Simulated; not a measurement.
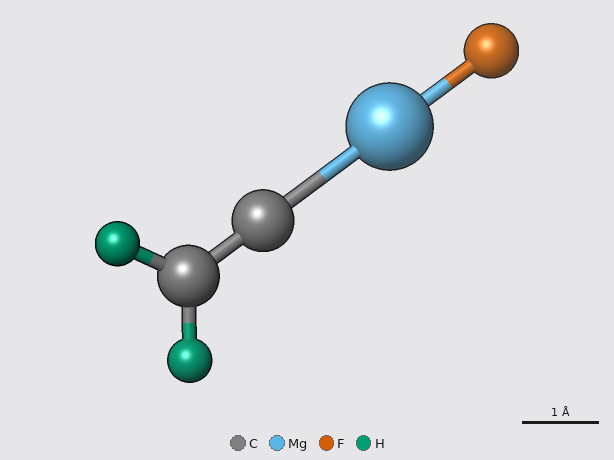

A ball-and-stick model of a molecule. Every bond is drawn as one stick, whatever its order.

Charge +1, singlet. The geometry was computed by an optimisation with PBE-D4/def2-SVP. No frequency run is at hand to confirm it as a minimum.

Q: What is the molecular formula?

A: C2H2FMg(+), 6 atoms: 2 carbon, 2 hydrogen, 1 fluorine and 1 magnesium.

Q: Count the bonded pairs by element.

A: 2 C–H, 1 C–C, 1 C–Mg, 1 F–Mg. Sticks follow a distance rule.

Cost: the calculation behind this (6 atoms in its input) took 6 s on 2 threads of Arm Neoverse V2. The host was shared, and the program was a development build.
